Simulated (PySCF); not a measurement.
# Run report: AlH4SeO2, interaction-energy calculation

System: AlH4SeO2, multiplicity 2.
Method: TPSSh-D3(BJ)/def2-TZVP interaction energy, counterpoise and uncorrected, gas phase (PySCF 2.14.0).

The run did not end well. The geometry comes from this level: PBE0-D3(BJ)/def2-SVP.

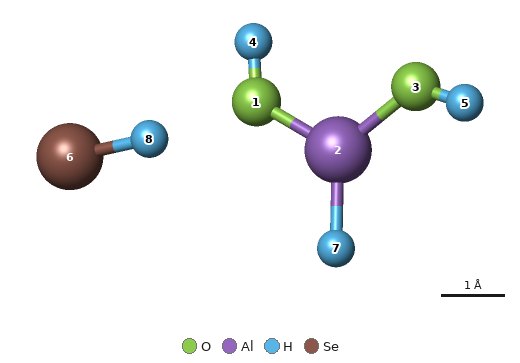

Fig. 1: The structure as given in the input (ball-and-stick view, seen at a tilt; atoms are numbered from 1 in the order of the input). Sticks mark near contacts. Bond lengths as drawn: Al–H 1.57 Å, Al–O 1.70 to 1.71 Å, H–O 0.96 Å and H–Se 1.48 Å.

### Outcome

- outcome: not converged
- hardware: 1 CPU thread, shared host
- wall time: 33 s
- peak memory: 0.55 GiB

The run did not converge. At least one of its steps failed, so the values that rest on that step are not results. Checks after the run noted: the SCF of a part did not converge.

### The input
```
{"job": {"kind": "inter", "xc": "TPSSh", "basis": "def2-TZVP", "disp": "d3bj"}, "charge": 0, "multiplicity": 2, "parts": [{"atoms": "0-4", "charge": 0, "multiplicity": 2}, {"atoms": "5-7", "charge": 0, "multiplicity": 1}]}
O      0.931983     0.596325    -1.053130
Al    -0.246654    -0.608241    -1.333065
O     -1.701477    -0.468775    -0.470381
H      0.808533     1.319989    -0.433654
H     -2.472100    -1.033920    -0.529273
Se     4.187038     1.390040    -2.073239
H      0.093509    -1.751142    -2.355756
H      2.805746     0.987635    -1.706850
```

The first line tells a small driver script what to run in PySCF; the rest is the geometry in Å.

Launched with:
```bash
OMP_NUM_THREADS=1 python <driver script> task.json out
```

### Output
```
part 1, own basis, geometry of the cluster
coarse grid: 21656 points
cycle   1  E = -393.9565294415  dE =  3.495e-01  |g| = 8.641e-01  |ddm| = 1.347e+00
cycle   2  E = -392.1736429214  dE =  1.783e+00  |g| = 2.027e+00  |ddm| = 1.624e+00
cycle   3  E = -394.2148130474  dE = -2.041e+00  |g| = 1.661e-01  |ddm| = 1.402e+00
cycle   4  E = -394.2304661216  dE = -1.565e-02  |g| = 8.920e-02  |ddm| = 2.751e-01
cycle   5  E = -394.2324774970  dE = -2.011e-03  |g| = 5.343e-02  |ddm| = 7.144e-02
cycle   6  E = -394.2335651077  dE = -1.088e-03  |g| = 9.039e-03  |ddm| = 3.347e-02
cycle   7  E = -394.2335987243  dE = -3.362e-05  |g| = 1.496e-03  |ddm| = 7.719e-03
cycle   8  E = -394.2335997822  dE = -1.058e-06  |g| = 4.264e-04  |ddm| = 1.829e-03
final grid: 45056 points
cycle   9  E = -394.2336069799  dE = -2.159e-07  |g| = 4.150e-04  |ddm| = 9.551e-04
cycle  10  E = -394.2336068706  dE =  1.092e-07  |g| = 6.920e-04  |ddm| = 5.330e-04
cycle  11  E = -394.2336070334  dE = -1.628e-07  |g| = 9.351e-05  |ddm| = 3.456e-04
cycle  12  E = -394.2336070361  dE = -2.704e-09  |g| = 1.966e-05  |ddm| = 5.130e-05
cycle  13  E = -394.2336070362  dE = -8.947e-11  |g| = 1.679e-05  |ddm| = 1.818e-05
converged SCF energy = -394.2336070362

part 2, own basis, geometry of the cluster
coarse grid: 12280 points
cycle   1  E = -2402.1681019193  dE = -6.386e-01  |g| = 3.928e-01  |ddm| = 1.211e+00
cycle   2  E = -2401.8330535370  dE =  3.350e-01  |g| = 9.038e-01  |ddm| = 1.986e+00
cycle   3  E = -2402.1080723632  dE = -2.750e-01  |g| = 4.935e-01  |ddm| = 9.297e-01
cycle   4  E = -2402.1720944439  dE = -6.402e-02  |g| = 3.576e-01  |ddm| = 1.584e+00
cycle   5  E = -2402.1903672129  dE = -1.827e-02  |g| = 2.815e-01  |ddm| = 1.340e-01
cycle   6  E = -2402.0387594618  dE =  1.516e-01  |g| = 6.283e-01  |ddm| = 1.563e+00
cycle   7  E = -2402.0578463138  dE = -1.909e-02  |g| = 5.974e-01  |ddm| = 7.066e-02
cycle   8  E = -2402.0932834331  dE = -3.544e-02  |g| = 5.331e-01  |ddm| = 1.415e-01
cycle   9  E = -2402.0648896061  dE =  2.839e-02  |g| = 5.835e-01  |ddm| = 1.133e-01
cycle  10  E = -2402.1076723006  dE = -4.278e-02  |g| = 5.063e-01  |ddm| = 2.015e-01
cycle  11  E = -2402.1199404188  dE = -1.227e-02  |g| = 4.813e-01  |ddm| = 6.147e-02
...
cycle 183  E = -2402.4756774394  dE = -1.220e-06  |g| = 1.411e-03  |ddm| = 2.258e-03
cycle 184  E = -2402.4756782676  dE = -8.283e-07  |g| = 2.322e-03  |ddm| = 2.275e-03
cycle 185  E = -2402.4756619185  dE =  1.635e-05  |g| = 8.945e-03  |ddm| = 6.278e-03
cycle 186  E = -2402.4756806241  dE = -1.871e-05  |g| = 3.417e-03  |ddm| = 4.578e-03
cycle 187  E = -2402.4756850627  dE = -4.439e-06  |g| = 8.583e-04  |ddm| = 2.884e-03
cycle 188  E = -2402.4756862222  dE = -1.160e-06  |g| = 1.114e-03  |ddm| = 1.909e-03
cycle 189  E = -2402.4756874381  dE = -1.216e-06  |g| = 1.170e-03  |ddm| = 1.611e-03
cycle 190  E = -2402.4756890040  dE = -1.566e-06  |g| = 7.501e-04  |ddm| = 1.765e-03
not converged; second-order solver
second-order solver failed: KeyError
SCF not converged, last energy = -2402.4756890040

part 1, own basis, relaxed alone
coarse grid: 21656 points
cycle   1  E = -393.9564569823  dE =  3.408e-01  |g| = 8.630e-01  |ddm| = 1.351e+00
cycle   2  E = -392.3012072408  dE =  1.655e+00  |g| = 1.965e+00  |ddm| = 1.584e+00
cycle   3  E = -394.2103094041  dE = -1.909e+00  |g| = 1.794e-01  |ddm| = 1.358e+00
cycle   4  E = -394.2293013065  dE = -1.899e-02  |g| = 5.217e-02  |ddm| = 2.742e-01
cycle   5  E = -394.2306391345  dE = -1.338e-03  |g| = 8.739e-03  |ddm| = 6.236e-02
cycle   6  E = -394.2306576199  dE = -1.849e-05  |g| = 6.295e-03  |ddm| = 9.729e-03
cycle   7  E = -394.2306670770  dE = -9.457e-06  |g| = 3.863e-03  |ddm| = 4.738e-03
cycle   8  E = -394.2306726280  dE = -5.551e-06  |g| = 5.398e-04  |ddm| = 2.126e-03
final grid: 45056 points
cycle   9  E = -394.2306847880  dE = -7.662e-08  |g| = 8.577e-04  |ddm| = 1.005e-03
cycle  10  E = -394.2306840940  dE =  6.940e-07  |g| = 1.643e-03  |ddm| = 1.129e-03
cycle  11  E = -394.2306850373  dE = -9.432e-07  |g| = 8.904e-05  |ddm| = 7.562e-04
cycle  12  E = -394.2306850389  dE = -1.623e-09  |g| = 4.670e-05  |ddm| = 5.922e-05
cycle  13  E = -394.2306850396  dE = -7.652e-10  |g| = 1.329e-05  |ddm| = 2.639e-05
converged SCF energy = -394.2306850396

part 2, own basis, relaxed alone
coarse grid: 12280 points
cycle   1  E = -2402.6741808509  dE = -9.356e-01  |g| = 3.340e-01  |ddm| = 1.279e+00
cycle   2  E = -2402.6793231858  dE = -5.142e-03  |g| = 2.288e-01  |ddm| = 3.065e-01
cycle   3  E = -2402.6841873192  dE = -4.864e-03  |g| = 1.593e-02  |ddm| = 1.264e-01
cycle   4  E = -2402.6842659593  dE = -7.864e-05  |g| = 4.231e-03  |ddm| = 1.561e-02
cycle   5  E = -2402.6842711637  dE = -5.204e-06  |g| = 1.801e-03  |ddm| = 5.267e-03
final grid: 23824 points
cycle   6  E = -2402.6842288595  dE =  2.028e-07  |g| = 2.345e-03  |ddm| = 3.653e-03
cycle   7  E = -2402.6842284863  dE =  3.732e-07  |g| = 2.910e-03  |ddm| = 4.013e-03
cycle   8  E = -2402.6842297871  dE = -1.301e-06  |g| = 6.873e-05  |ddm| = 2.058e-03
cycle   9  E = -2402.6842297886  dE = -1.427e-09  |g| = 8.217e-06  |ddm| = 8.664e-05
cycle  10  E = -2402.6842297886  dE = -1.910e-11  |g| = 4.103e-07  |ddm| = 7.767e-06
converged SCF energy = -2402.6842297886
```

Hardware used: one thread of Intel Xeon Platinum 8259CL. The machine was shared with other jobs.
